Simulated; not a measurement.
**CH4FSi (SMILES C[SiH]F): the energy, rung by rung**

The species is CH4FSi (7 atoms), meant as a doublet with charge 0. As SMILES, `C[SiH]F`. The shape was relaxed beforehand at wB97X-V/def2-SVP.

```csv
atom,x (Å),y (Å),z (Å)
C,-0.6533,0.3916,-0.3022
Si,0.9278,-0.5987,-0.1079
F,0.6407,-1.8362,0.9242
H,-1.4565,-0.2072,-0.7601
H,-0.4730,1.2742,-0.9383
H,-1.0011,0.7394,0.6864
H,2.0157,0.2369,0.4980
```

Each level gives the adiabatic ionisation energy (to the singlet cation, shapes relaxed at wB97X-V/def2-SVP, no zero-point term) (eV). The values are calculated.

```
              level                    kind  program  value (eV)  less CCSD(T)/def2-TZVP  CPU time (all runs)
      UHF/def2-TZVP            Hartree–Fock  unnamed        7.00                   -0.27                1.8 s
   USVWN5/def2-TZVP                     LDA  unnamed        7.30                   +0.03                2.3 s
     UPBE/def2-TZVP                     GGA  unnamed        7.35                   +0.08                4.2 s
 U-r2SCAN/def2-TZVP                meta-GGA  unnamed        7.46                   +0.19                  9 s
   UB3LYP/def2-TZVP           global hybrid  unnamed        7.41                   +0.14                4.9 s
 UPBE0-D4/def2-TZVP           global hybrid  unnamed        7.43                   +0.16                4.8 s
U-wB97M-V/def2-TZVP  range-separated hybrid  unnamed        7.19                   -0.08                 19 s
  UB2PLYP/def2-TZVP           double hybrid  unnamed        7.28                   +0.01                7.7 s
  RPA@PBE/def2-TZVP                     RPA  unnamed        7.56                   +0.29                7.7 s
 UCCSD(T)/def2-TZVP   coupled cluster or CI  unnamed        7.27                    0.00                 52 s
```

Differences are taken from UCCSD(T)/def2-TZVP for orientation; it has basis-set and higher-order errors of its own. The values span 7.00 to 7.56 eV. CPU times are rough (shared hosts).

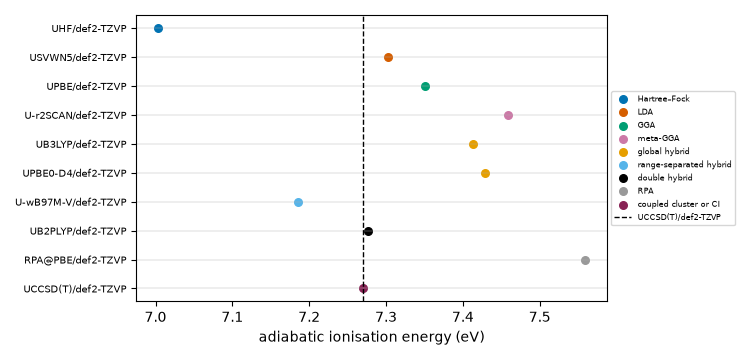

The values of the table, level by level.

Time and hardware: 20 timed runs behind this (inputs of 7 atoms) needed 0.68 to 43 s of wall time each (median 3.3 s), on one thread of Arm Neoverse V2. Launch command of the longest: `dft run input.yaml --threads 1 --pin off --max-ram 3480MiB --events-out events.jsonl --progress --plain --runs-dir runs`. The machines were shared, and the program was a development build.
